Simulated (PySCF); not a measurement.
Frequency calculation of ZnHCl

- system: ZnHCl
- method: RKS PBE0-D4/def2-TZVP, density fitting (PySCF 2.14.0)

The geometry comes from this level: PBE0-D4/def2-TZVP.

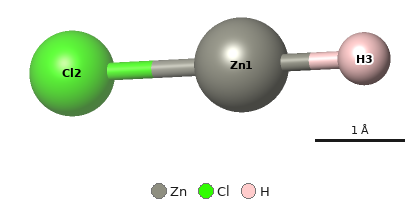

*The input geometry (ball-and-stick view, seen at a tilt; atoms are numbered from 1 in the order of the input). Sticks mark near contacts.*

Bond lengths as drawn: Cl–Zn 2.10 Å and H–Zn 1.52 Å.

## The input
```python
import json, numpy as np
from pyscf import gto, scf, dft, mp, cc
EV, BOHR = 27.211386245988, 0.529177210903
mol = gto.M(atom="""
Zn -0.439417 0.924166 -0.655707
Cl -1.084796 -0.259842 -2.268342
H 0.026894 1.780905 0.510216
""", basis="def2-tzvp", charge=0, spin=0, max_memory=8670, verbose=0)
def mean_field(mol, dm=None):
    mf = dft.RKS(mol, xc="pbe0").density_fit()
    mf.conv_tol = 1e-9; mf.grids.level = 4
    mf.kernel(dm0=dm)
    if not mf.converged: mf = mf.newton().run(mf.mo_coeff, mf.mo_occ)
    assert mf.converged
    return mf
def d4(mol):
    from pyscf.dispersion.dftd4 import DFTD4Dispersion
    real = gto.M(atom=[(mol.atom_pure_symbol(i), mol.atom_coord(i)) for i in range(3)], unit='B', charge=mol.charge, spin=None, basis='def2-svp', verbose=0)
    r = DFTD4Dispersion(real, xc="pbe0", atm=True).get_dispersion(grad=True); return r["energy"], r["gradient"]
def energy_and_gradient(mol, dm=None):
    mf = mean_field(mol, dm); e, g = d4(mol)
    return mf, (mf.e_tot + e) * EV, (mf.nuc_grad_method().kernel()[:3] + g) * EV / BOHR
out = {}
from pyscf.hessian import thermo
mf = mean_field(mol); n = mol.natm; h = mf.Hessian().kernel(); x0 = mol.atom_coords()
for i in range(n):
    for a in range(3):
        g = []
        for s in (1, -1):
            x = x0.copy(); x[i, a] += s * 0.005; g.append(d4(mol.set_geom_(x, unit='B', inplace=False))[1])
        h[i, :, a, :] += (g[0] - g[1]) / 0.01
for i in range(n): h[i, i] -= h[i].sum(0)  # translational sum rule: the analytic Hessian lacks the grid's response
w = thermo.harmonic_analysis(mol, h, imaginary_freq=False)['freq_wavenumber']; r = w[w > 0] * 1.239842e-4; T = [298.15, 498.15, 698.15, 898.15]
print("Vibrations: " + " ".join(f"{a:.2f}" for a in w) + f" cm⁻¹, zero-point energy {r.sum() / 2:.6f} eV")
A = [r.sum() / 2 + 8.617333e-5 * t * np.log(1 - np.exp(-r / 8.617333e-5 / t)).sum() for t in T]
out.update(energy=(mf.e_tot + d4(mol)[0]) * EV, converged=True, hessian=(h.transpose(0, 2, 1, 3).reshape(3 * n, -1) * EV / BOHR**2).round(5).tolist(), temperatures=T, free_energy=A)
out['s2'] = mf.spin_square()[0]; out['nelec'] = mol.nelec
print(f"Total energy {out['energy']:.6f} eV, <S^2> {out['s2']:.4f}")
json.dump(out, open("out.json", "w"), default=float)
```

Hardware: 4 threads of Arm Neoverse V1, 23 GiB of memory available, shared host.

Launch command:
```bash
OMP_NUM_THREADS=4 python run.py
```

## What the program printed
```
Vibrations: 422.70 444.42 444.45 1977.55 cm⁻¹, zero-point energy 0.203900 eV
Total energy -60949.506405 eV, <S^2> 0.0000
```

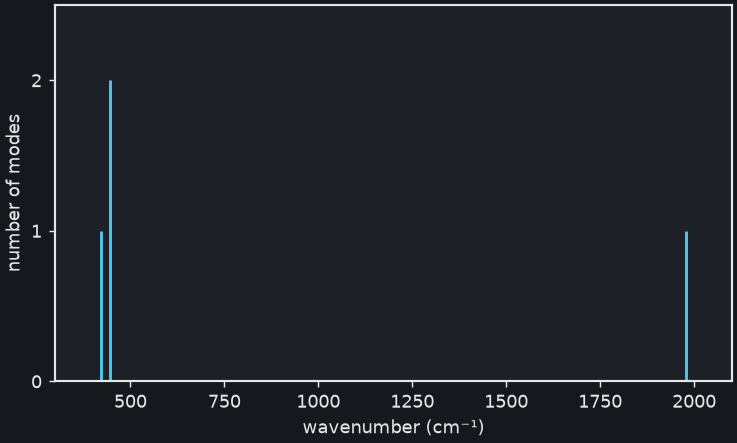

*Harmonic vibrational wavenumbers from the force constants; neighbouring modes closer than 7 cm⁻¹ are counted in one stick.*

4 modes from 423 to 1978 cm⁻¹, none imaginary.

## Key numbers

- outcome: converged
- total energy: −60949.5064 eV
- wall time: 22 s (CPU time 73 s)
- peak memory: 1.2 GiB
